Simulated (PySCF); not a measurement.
# CH4: NMR shifts at several levels of theory

How much do the NMR shifts of CH4 (`C`) depend on the level of theory, and what does each level cost?

Computed with PySCF 2.14.0, with density-fitted response routines of our own, on a single molecule in the gas phase. Atoms count from 0, in the outputs and in this text.

## 1. The molecule as given

5 atoms, charge 0, multiplicity 1; geometry from: MMFF94s.

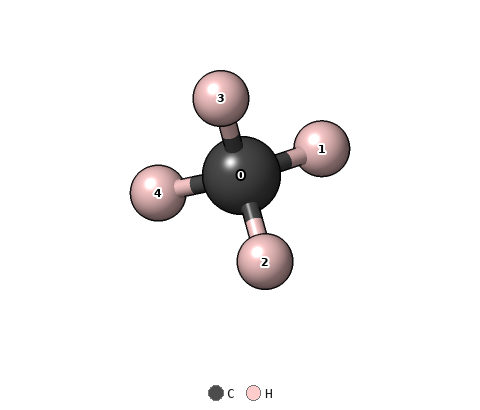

As it starts; carbon dark grey, hydrogen pink, atoms numbered.

## 2. Geometry optimisation at PBE0-D3(BJ)/def2-SVP

Job settings and geometry (Å):

```
{"job": {"xc": "PBE0", "basis": "def2-SVP", "d3": "d3bj", "grid": 1, "kind": "geom"}, "charge": 0, "multiplicity": 1}
C      0.000000    -0.000000    -0.000000
H     -0.713421    -0.284783    -0.776420
H      0.116222     1.085975     0.007020
H     -0.368383    -0.333017     0.972776
H      0.965582    -0.468176    -0.203376
```

Log:

```text
step   0  E = -40.42941217  max force = 0.003983
step   1  E = -40.42949800  max force = 0.000661
step   2  E = -40.42950055  max force = 0.000014
optimisation converged
```

It took 1.1 s on 1 thread, shared host.

Along the way:

| step | energy from step 0 (eV) | largest force component (eV/Å) |
| --- | --- | --- |
| 0 | 0.0000 | 0.2048 |
| 1 | -0.0023 | 0.0340 |
| 2 | -0.0024 | 0.0007 |

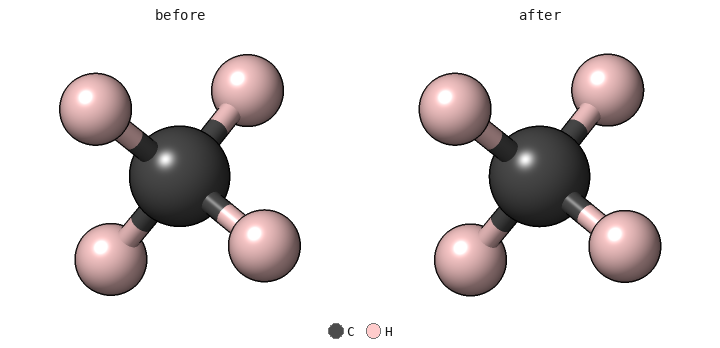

Before and after, at one scale.

Close pairs (by a distance rule), those that changed most:

| bond | before (Å) | after (Å) | change (Å) |
| --- | --- | --- | --- |
| C0–H4 | 1.092 | 1.098 | +0.006 |
| C0–H3 | 1.092 | 1.098 | +0.006 |
| C0–H2 | 1.092 | 1.098 | +0.006 |
| C0–H1 | 1.092 | 1.098 | +0.006 |

The final coordinates are the input of the step that follows.

| at the end point | value |
| --- | --- |
| point group (found at 0.08 Å tolerance) | Td |
| rotational constants (GHz, main isotopes) | 156.0, 156.0, 155.9 |
| dipole moment (D) | 0.00 |

## 3. Nuclear shieldings: PBE/pcSseg-2

Job settings and geometry (Å):

```
{"job": {"kind": "nmr", "xc": "PBE", "basis": "pcSseg-2", "pop": false}, "charge": 0, "multiplicity": 1}
C     -0.000022     0.000034     0.000009
H     -0.716135    -0.285643    -0.781856
H      0.117774     1.091749     0.007338
H     -0.372299    -0.334535     0.977377
H      0.970749    -0.471426    -0.202763
```

Method: GIAO PBE/pcSseg-2 NMR shielding, non-relativistic, gas phase.

Log:

```text
coarse grid: 3568 points
cycle   1  E = -40.4202932110  dE = -1.836e-01  |g| = 4.075e-01  |ddm| = 1.175e+00
cycle   2  E = -40.3623645476  dE =  5.793e-02  |g| = 6.065e-01  |ddm| = 5.492e-01
cycle   3  E = -40.4643413973  dE = -1.020e-01  |g| = 9.170e-03  |ddm| = 3.517e-01
cycle   4  E = -40.4643652680  dE = -2.387e-05  |g| = 3.150e-04  |ddm| = 6.801e-03
cycle   5  E = -40.4643652836  dE = -1.554e-08  |g| = 3.448e-05  |ddm| = 4.012e-04
final grid: 32696 points
cycle   6  E = -40.4653724947  dE = -4.095e-05  |g| = 7.927e-03  |ddm| = 1.496e-02
cycle   7  E = -40.4653519618  dE =  2.053e-05  |g| = 1.195e-02  |ddm| = 9.974e-03
cycle   8  E = -40.4653877904  dE = -3.583e-05  |g| = 1.300e-04  |ddm| = 6.134e-03
cycle   9  E = -40.4653877955  dE = -5.098e-09  |g| = 1.946e-05  |ddm| = 9.840e-05
cycle  10  E = -40.4653877957  dE = -1.135e-10  |g| = 5.171e-06  |ddm| = 1.653e-05
converged SCF energy = -40.4653877957

GIAO shielding tensors (ppm)
atom      isotropic    diamagn.    paramagn.     s11        s22        s33       span
  0 C      187.098     244.210     -57.112    187.097    187.098    187.101      0.004
  1 H       31.065      29.729       1.336     28.030     28.030     37.135      9.106
  2 H       31.065      29.729       1.336     28.029     28.030     37.135      9.106
  3 H       31.065      29.729       1.336     28.029     28.030     37.135      9.106
  4 H       31.065      29.729       1.336     28.029     28.029     37.135      9.106
```

Wall time 1.6 s (1 thread, shared host).

Shifts follow as δ = σ(reference) − σ, with reference shieldings (ppm) from runs at the same level and on the same kind of geometry: 1H TMS 31.18, 13C TMS 179.4. The references are single molecules in the gas phase. Atoms listed in one row are averaged.

| atoms | environment | σ (ppm) | δ (ppm) |
| --- | --- | --- | --- |
| C0 | methane carbon | 187.1 | -7.7 |
| H1, H2, H3, H4 | hydrogen on a methane carbon | 31.06 | 0.11 |

## 4. Shielding tensors: KT2/pcSseg-2

Job settings and geometry (Å):

```
{"job": {"kind": "nmr", "xc": "KT2", "basis": "pcSseg-2", "pop": false}, "charge": 0, "multiplicity": 1}
C     -0.000022     0.000034     0.000009
H     -0.716135    -0.285643    -0.781856
H      0.117774     1.091749     0.007338
H     -0.372299    -0.334535     0.977377
H      0.970749    -0.471426    -0.202763
```

With the program's defaults for keys left out, this is: GIAO KT2/pcSseg-2 NMR shielding, non-relativistic, gas phase.

Log:

```text
coarse grid: 3568 points
cycle   1  E = -41.1608029013  dE = -1.852e-01  |g| = 3.645e-01  |ddm| = 1.116e+00
cycle   2  E = -41.1240202429  dE =  3.678e-02  |g| = 5.124e-01  |ddm| = 4.830e-01
cycle   3  E = -41.1975595055  dE = -7.354e-02  |g| = 3.933e-03  |ddm| = 2.960e-01
cycle   4  E = -41.1975646847  dE = -5.179e-06  |g| = 7.584e-04  |ddm| = 4.249e-03
final grid: 32696 points
cycle   5  E = -41.2002311849  dE = -8.340e-05  |g| = 4.987e-03  |ddm| = 3.790e-02
cycle   6  E = -41.2002249799  dE =  6.205e-06  |g| = 6.847e-03  |ddm| = 6.090e-03
cycle   7  E = -41.2002371735  dE = -1.219e-05  |g| = 1.770e-04  |ddm| = 3.729e-03
cycle   8  E = -41.2002371814  dE = -7.920e-09  |g| = 1.452e-05  |ddm| = 9.521e-05
cycle   9  E = -41.2002371814  dE = -6.285e-11  |g| = 1.085e-06  |ddm| = 1.209e-05
converged SCF energy = -41.2002371814

GIAO shielding tensors (ppm)
atom      isotropic    diamagn.    paramagn.     s11        s22        s33       span
  0 C      189.209     244.655     -55.446    189.207    189.208    189.211      0.004
  1 H       31.089      29.904       1.186     28.030     28.030     37.208      9.177
  2 H       31.089      29.903       1.186     28.030     28.030     37.207      9.177
  3 H       31.089      29.903       1.186     28.030     28.030     37.207      9.177
  4 H       31.089      29.904       1.186     28.030     28.030     37.207      9.177
```

Run time: 1.6 s. Hardware: 1 thread, shared host.

In short: δ C0 -6.9, H1 0.09 ppm (means over like atoms).

## 5. Nuclear shieldings: KT3/pcSseg-2

Job settings and geometry (Å):

```
{"job": {"kind": "nmr", "xc": "KT3", "basis": "pcSseg-2", "pop": false}, "charge": 0, "multiplicity": 1}
C     -0.000022     0.000034     0.000009
H     -0.716135    -0.285643    -0.781856
H      0.117774     1.091749     0.007338
H     -0.372299    -0.334535     0.977377
H      0.970749    -0.471426    -0.202763
```

Level: GIAO KT3/pcSseg-2 NMR shielding, non-relativistic, gas phase.

Log:

```text
coarse grid: 3568 points
cycle   1  E = -41.1416187100  dE = -1.900e-01  |g| = 3.680e-01  |ddm| = 1.126e+00
cycle   2  E = -41.1008418791  dE =  4.078e-02  |g| = 5.255e-01  |ddm| = 5.334e-01
cycle   3  E = -41.1798914562  dE = -7.905e-02  |g| = 3.546e-03  |ddm| = 3.242e-01
cycle   4  E = -41.1798943238  dE = -2.868e-06  |g| = 2.783e-04  |ddm| = 9.292e-03
final grid: 32696 points
cycle   5  E = -41.1812515430  dE = -8.315e-05  |g| = 1.254e-03  |ddm| = 3.283e-02
cycle   6  E = -41.1812516131  dE = -7.004e-08  |g| = 7.377e-04  |ddm| = 1.021e-03
cycle   7  E = -41.1812516897  dE = -7.667e-08  |g| = 4.754e-04  |ddm| = 6.567e-04
cycle   8  E = -41.1812517500  dE = -6.025e-08  |g| = 2.291e-05  |ddm| = 2.805e-04
cycle   9  E = -41.1812517501  dE = -1.655e-10  |g| = 3.880e-06  |ddm| = 1.970e-05
converged SCF energy = -41.1812517501

GIAO shielding tensors (ppm)
atom      isotropic    diamagn.    paramagn.     s11        s22        s33       span
  0 C      186.908     243.586     -56.677    186.907    186.908    186.911      0.004
  1 H       31.190      29.861       1.329     28.205     28.205     37.160      8.954
  2 H       31.190      29.861       1.329     28.205     28.205     37.159      8.954
  3 H       31.190      29.861       1.329     28.205     28.205     37.159      8.954
  4 H       31.190      29.861       1.329     28.205     28.205     37.159      8.954
```

Wall time 1.7 s (1 thread, shared host).

Key values: δ C0 -5.6, H1 0.16 ppm (means over like atoms).

## 6. Shielding tensors: B3LYP/pcSseg-2

Job settings and geometry (Å):

```
{"job": {"kind": "nmr", "xc": "B3LYP", "basis": "pcSseg-2", "pop": false}, "charge": 0, "multiplicity": 1}
C     -0.000022     0.000034     0.000009
H     -0.716135    -0.285643    -0.781856
H      0.117774     1.091749     0.007338
H     -0.372299    -0.334535     0.977377
H      0.970749    -0.471426    -0.202763
```

Method: GIAO B3LYP/pcSseg-2 NMR shielding, non-relativistic, gas phase.

Log:

```text
coarse grid: 3568 points
cycle   1  E = -40.5125529717  dE = -1.994e-01  |g| = 3.101e-01  |ddm| = 1.161e+00
cycle   2  E = -40.5016592680  dE =  1.089e-02  |g| = 3.701e-01  |ddm| = 3.617e-01
cycle   3  E = -40.5377305796  dE = -3.607e-02  |g| = 2.348e-03  |ddm| = 1.941e-01
cycle   4  E = -40.5377320836  dE = -1.504e-06  |g| = 4.167e-04  |ddm| = 2.676e-03
final grid: 32696 points
cycle   5  E = -40.5396052170  dE = -2.798e-05  |g| = 3.384e-03  |ddm| = 1.097e-02
cycle   6  E = -40.5396040768  dE =  1.140e-06  |g| = 3.946e-03  |ddm| = 3.496e-03
cycle   7  E = -40.5396079162  dE = -3.839e-06  |g| = 8.171e-05  |ddm| = 1.992e-03
cycle   8  E = -40.5396079180  dE = -1.811e-09  |g| = 1.214e-05  |ddm| = 5.829e-05
cycle   9  E = -40.5396079180  dE = -3.972e-11  |g| = 2.182e-06  |ddm| = 7.436e-06
converged SCF energy = -40.5396079180

GIAO shielding tensors (ppm)
atom      isotropic    diamagn.    paramagn.     s11        s22        s33       span
  0 C      185.419     242.298     -56.879    185.417    185.418    185.421      0.004
  1 H       31.119      29.798       1.321     28.103     28.103     37.152      9.049
  2 H       31.119      29.798       1.321     28.103     28.103     37.151      9.049
  3 H       31.119      29.798       1.321     28.102     28.103     37.151      9.049
  4 H       31.119      29.798       1.320     28.102     28.103     37.151      9.049
```

Wall time 1.4 s (1 thread, shared host).

Key values: δ C0 -6.2, H1 0.27 ppm (means over like atoms).

## 7. NMR shieldings: mPW1PW91/pcSseg-2

Job settings and geometry (Å):

```
{"job": {"kind": "nmr", "xc": "mPW1PW91", "basis": "pcSseg-2", "pop": false}, "charge": 0, "multiplicity": 1}
C     -0.000022     0.000034     0.000009
H     -0.716135    -0.285643    -0.781856
H      0.117774     1.091749     0.007338
H     -0.372299    -0.334535     0.977377
H      0.970749    -0.471426    -0.202763
```

Level: GIAO mPW1PW91/pcSseg-2 NMR shielding, non-relativistic, gas phase.

Log:

```text
coarse grid: 3568 points
cycle   1  E = -40.5029987637  dE = -2.043e-01  |g| = 2.739e-01  |ddm| = 1.158e+00
cycle   2  E = -40.4996190813  dE =  3.380e-03  |g| = 2.981e-01  |ddm| = 2.996e-01
cycle   3  E = -40.5225632398  dE = -2.294e-02  |g| = 2.020e-03  |ddm| = 1.507e-01
cycle   4  E = -40.5225642410  dE = -1.001e-06  |g| = 1.815e-04  |ddm| = 2.370e-03
final grid: 32696 points
cycle   5  E = -40.5229570670  dE = -2.757e-05  |g| = 3.564e-03  |ddm| = 9.802e-03
cycle   6  E = -40.5229564987  dE =  5.683e-07  |g| = 3.876e-03  |ddm| = 3.636e-03
cycle   7  E = -40.5229601949  dE = -3.696e-06  |g| = 3.342e-05  |ddm| = 1.877e-03
cycle   8  E = -40.5229601952  dE = -3.310e-10  |g| = 7.039e-06  |ddm| = 5.158e-05
converged SCF energy = -40.5229601952

GIAO shielding tensors (ppm)
atom      isotropic    diamagn.    paramagn.     s11        s22        s33       span
  0 C      188.683     244.494     -55.811    188.682    188.683    188.686      0.004
  1 H       31.064      29.747       1.317     27.945     27.945     37.301      9.357
  2 H       31.064      29.746       1.317     27.945     27.945     37.301      9.356
  3 H       31.063      29.746       1.317     27.944     27.945     37.301      9.357
  4 H       31.064      29.747       1.317     27.945     27.945     37.301      9.356
```

It took 1.3 s on 1 thread, shared host.

This run: δ C0 -5.2, H1 0.23 ppm (means over like atoms).

## 8. NMR shieldings: WP04/pcSseg-2

Job settings and geometry (Å):

```
{"job": {"kind": "nmr", "xc": "WP04", "basis": "pcSseg-2", "pop": false}, "charge": 0, "multiplicity": 1}
C     -0.000022     0.000034     0.000009
H     -0.716135    -0.285643    -0.781856
H      0.117774     1.091749     0.007338
H     -0.372299    -0.334535     0.977377
H      0.970749    -0.471426    -0.202763
```

With the program's defaults for keys left out, this is: GIAO WP04/pcSseg-2 NMR shielding, non-relativistic, gas phase.

Log:

```text
coarse grid: 3568 points
cycle   1  E = -41.6988254824  dE = -2.015e-01  |g| = 4.340e-01  |ddm| = 1.139e+00
cycle   2  E = -41.6747497994  dE =  2.408e-02  |g| = 5.186e-01  |ddm| = 5.082e-01
cycle   3  E = -41.7467290026  dE = -7.198e-02  |g| = 6.346e-03  |ddm| = 2.828e-01
cycle   4  E = -41.7467416867  dE = -1.268e-05  |g| = 1.002e-03  |ddm| = 5.834e-03
cycle   5  E = -41.7467419420  dE = -2.554e-07  |g| = 2.816e-05  |ddm| = 5.160e-04
final grid: 32696 points
cycle   6  E = -41.7488374003  dE = -5.044e-05  |g| = 5.764e-03  |ddm| = 1.488e-02
cycle   7  E = -41.7488332598  dE =  4.141e-06  |g| = 7.027e-03  |ddm| = 6.454e-03
cycle   8  E = -41.7488454166  dE = -1.216e-05  |g| = 8.909e-05  |ddm| = 3.566e-03
cycle   9  E = -41.7488454185  dE = -1.911e-09  |g| = 1.568e-05  |ddm| = 7.785e-05
cycle  10  E = -41.7488454185  dE = -6.575e-11  |g| = 3.259e-06  |ddm| = 1.050e-05
converged SCF energy = -41.7488454185

GIAO shielding tensors (ppm)
atom      isotropic    diamagn.    paramagn.     s11        s22        s33       span
  0 C      174.869     243.960     -69.091    174.867    174.868    174.871      0.004
  1 H       31.271      30.167       1.104     28.472     28.472     36.868      8.397
  2 H       31.271      30.166       1.104     28.472     28.472     36.868      8.397
  3 H       31.271      30.167       1.104     28.472     28.472     36.868      8.397
  4 H       31.270      30.167       1.104     28.472     28.472     36.868      8.397
```

Run time: 1.8 s. Hardware: 1 thread, shared host.

This run: δ C0 -2.8, H1 0.34 ppm (means over like atoms).

[end of part 1 of 2]
